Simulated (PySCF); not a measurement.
**Atomic calculation for Ac⁷⁵⁺**

- system: Ac⁷⁵⁺, configuration 1s2 2s2 2p6 3s2 3p2, multiplicity 3.
- method: unrestricted MN15, even-tempered 17s12p4d4f, spin-free X2C-1e, Gaussian nucleus (PySCF)

## The input
```python
from pyscf import gto, scf, dft, mp, cc
mol = gto.M(atom="Ac 0 0 0", charge=75, spin=2, symmetry="D2h",
            basis=gto.etbs([(0, 17, 25, 2.5), (1, 12, 33, 2.5), (2, 4, 120, 2.7), (3, 4, 190, 2.7)]),
            nucmod="G")
mf = dft.UKS(mol, xc="MN15").sfx2c1e()
mf.irrep_nelec = {'Ag': (3, 3), 'B1u': (2, 1), 'B2u': (2, 1), 'B3u': (1, 1)}
mf.kernel()
```

The script is an equivalent of what the driver set up; the driver started from orbitals of its own, so the log can be shorter than this script's would be, and it computed the properties (radii, ⟨L²⟩, response) afterwards. It held the occupations shell by shell, which the script's counts by irreducible representation don't always enforce.

## Output (extracts)
```
damping factor = 0
level_shift factor = 0
DIIS = <class 'pyscf.scf.diis.CDIIS'>
diis_start_cycle = 1
diis_space = 10
diis_damp = 0
SCF conv_tol = 1e-09
SCF conv_tol_grad = None
number electrons alpha = 8  beta = 6
XC functionals = MN15
    H. S. Yu, X. He, S. L. Li, and D. G. Truhlar.,  Chem. Sci. 7, 5032-5051 (2016)
    H. S. Yu, X. He, S. L. Li, and D. G. Truhlar.,  Chem. Sci. 7, 5032-5051 (2016)
cycle= 1 E= -18342.8503658877  delta_E= -0.343  |g|= 2.07  |ddm|= 0.0985
cycle= 2 E= -18342.8505999199  delta_E= -0.000234  |g|= 0.0724  |ddm|= 0.00209
cycle= 3 E= -18342.8506004415  delta_E= -5.22e-07  |g|= 0.00144  |ddm|= 7.24e-05
cycle= 4 E= -18342.8506004424  delta_E= -8.4e-10  |g|= 4.61e-05  |ddm|= 4.47e-06
cycle= 5 E= -18342.8506004424  delta_E= -3.64e-12  |g|= 1.36e-06  |ddm|= 2.07e-07
converged SCF energy = -18342.8506004424  <S^2> = 2.000037  2S+1 = 3.0000247
```

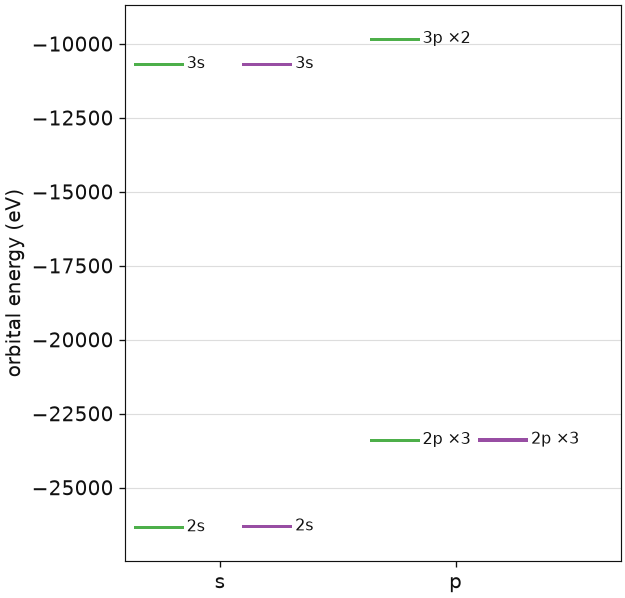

**Figure 1.** Orbital energies of the mean field, from the top down to −26.34 keV, by angular momentum, α spin at the left of each column and β at the right; ×n counts the orbitals under one label. The highest filled orbital is 3p α at −9828 eV, the lowest empty one p α at −9811 eV.

## Results in brief

```tsv
quantity	value
outcome	converged
total energy	−18342.8506 hartree
⟨S²⟩	2.000
⟨L²⟩	2.00
SCF iterations	5
hardware	1 CPU thread, shared host
CPU time	3 s (integrals apart)
```
